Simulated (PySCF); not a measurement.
**C₂H₁₂OSi₄ (SMILES CC(=O)[SiH2][SiH2][SiH2][SiH3]): density, localisation and related maps**

```tsv
atom	x (Å)	y (Å)	z (Å)
C	-2.6552	0.0988	-1.3935
C	-1.3373	0.2359	-0.6876
O	-0.2854	0.0050	-1.2484
Si	-1.2596	0.8121	1.1721
Si	0.2546	-0.6235	2.2447
Si	1.8304	-1.3174	0.6498
Si	2.6567	0.5638	-0.4875
H	-3.2910	-0.6230	-0.8546
H	-3.1914	1.0619	-1.3738
H	-2.5009	-0.2295	-2.4309
H	-0.7306	2.2104	1.1383
H	-2.6256	0.8336	1.7846
H	-0.4927	-1.7793	2.8358
H	0.9240	0.1228	3.3568
H	1.1794	-2.2846	-0.2849
H	2.9337	-2.0367	1.3667
H	2.6302	0.3608	-1.9653
H	1.8570	1.7754	-0.1298
H	4.0728	0.8205	-0.0697
```

Geometry: PBE0-D3(BJ)/def2-SVP.

All numbers below come from PBE0/pcSseg-1, SCF density, gas phase, non-relativistic (PySCF 2.14.0).

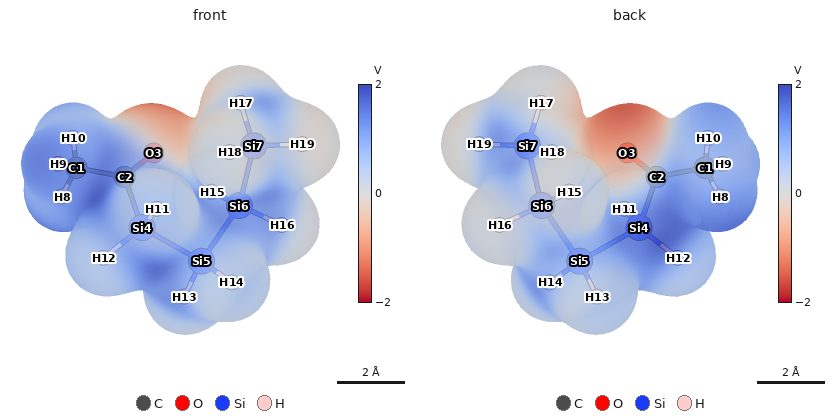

Figure 1. The electrostatic potential painted on the density surface at 0.004 e/bohr³, seen from the front and from behind; red is negative and blue positive.

Question: Where is the surface potential most negative and most positive?

Answer: The most negative region (about −1.5 V) lies over O3, the most positive (about +1.9 V) over Si4. O3 is a likely acceptor of a hydrogen bond.

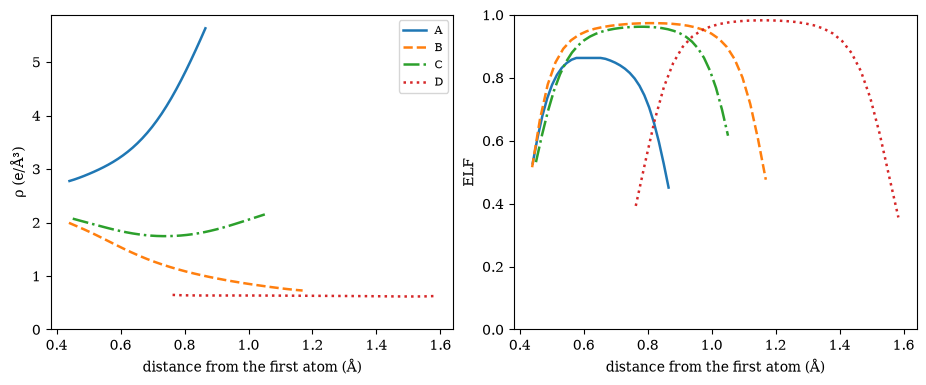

Figure 2. Total electron density and electron localisation function along straight lines between neighbouring atoms. The curves leave out the atomic cores.

Question: Which curve belongs to which contact (C–C, C–O, C–Si and Si–Si)? The first atom named is at distance zero.

Answer: Curve A: C–O (1.21 Å): the density is about 3.3 e/Å³ at the midpoint; the ELF peaks at about 0.85 between the atoms: a short, multiple covalent bond. Curve B: C–Si (1.95 Å): ρ at the midpoint is about 0.88 e/Å³; the ELF peaks at about 1 between the atoms (localised, covalent bonding). Curve C: C–C (1.50 Å): the density is about 1.7 e/Å³ at the midpoint; the ELF peaks at about 0.95 between the atoms: localised, covalent bonding. Curve D: Si–Si (2.35 Å): ρ at the midpoint is about 0.63 e/Å³; the ELF peaks at about 1 between the atoms, as expected for a covalent bond.

Cost: the PBE0/pcSseg-1 NMR shielding run behind this (19 atoms in its input) took 51 s on one thread of Arm Neoverse V2, with a peak memory of 1 GiB. The host was shared, so the time is rough.
